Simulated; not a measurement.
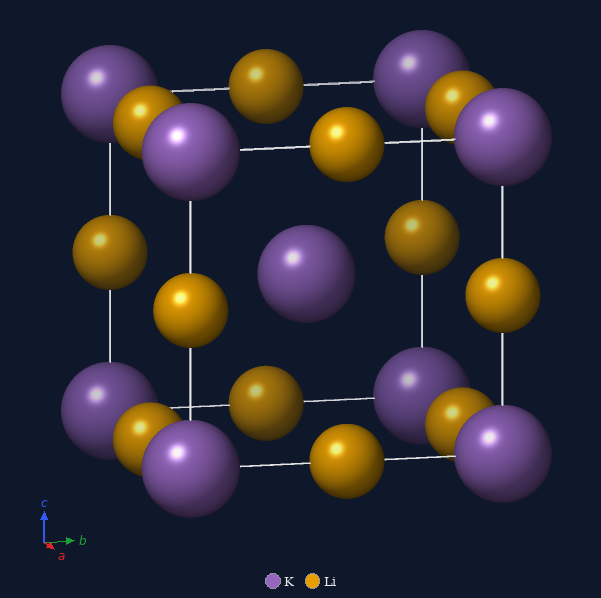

The crystal in a spheres-only representation, seen slightly off an axis. The lines enclose the conventional unit cell; boundary atoms appear with their images. Cell: a = 6.29 Å, b = 6.29 Å, c = 6.29 Å, α = 90.00°, β = 90.00°, γ = 90.00°.

Provenance: a random cell made by a generator, so it need not be a real form of the compound. Earlier steps of the study may have refined or changed the cell and positions. It was the input of a calculation with the program.

What structure is drawn here?

The compound is K2Li3. It belongs to space group Pm-3m (No. 221) and has a primitive cubic lattice. Atoms per cell: 5 (2 K, 3 Li). Li is linked to two K in a linear arrangement at about 3.1 Å. K takes two kinds of site: 1a with six Li in an octahedral arrangement at about 3.1 Å; 1b with no bonds drawn.

The calculation used an electronic-structure code, DFT PBE, scalar-relativistic, plane waves, PAW, with a kinetic-energy cutoff of 420 eV, a 6×6×6 mesh of k-points, Gaussian smearing of 0.1 eV, no spin polarisation.

Is the electronic structure metallic or gapped?

A metal: bands cross the Fermi level.

List the Bader charges.

K -0.77 to +0.68 e; Li +0.03 e.

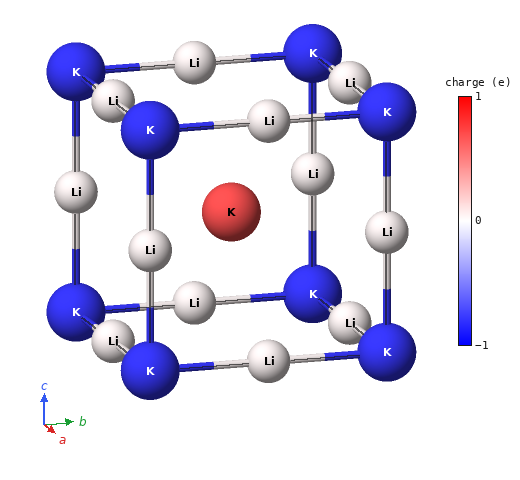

The atoms coloured by those charges. The run's cell of 5 atoms is drawn.

Is the structure relaxed at this level of theory?

Yes. All forces vanish to within 0.01 eV/Å. The pressure is 0.0 GPa, close to zero.

Run time: the PBE single point behind this (5 atoms in its input) took 73 s (wall time) on one thread of Arm Neoverse V2, with a peak memory of 0.55 GiB. The command was `dft run input.yaml --threads 1 --pin off --max-ram 2048MiB --backend cpu --events-out ev --progress --plain --runs-dir out`. The host was shared, so the time is rough. The program was a development build.
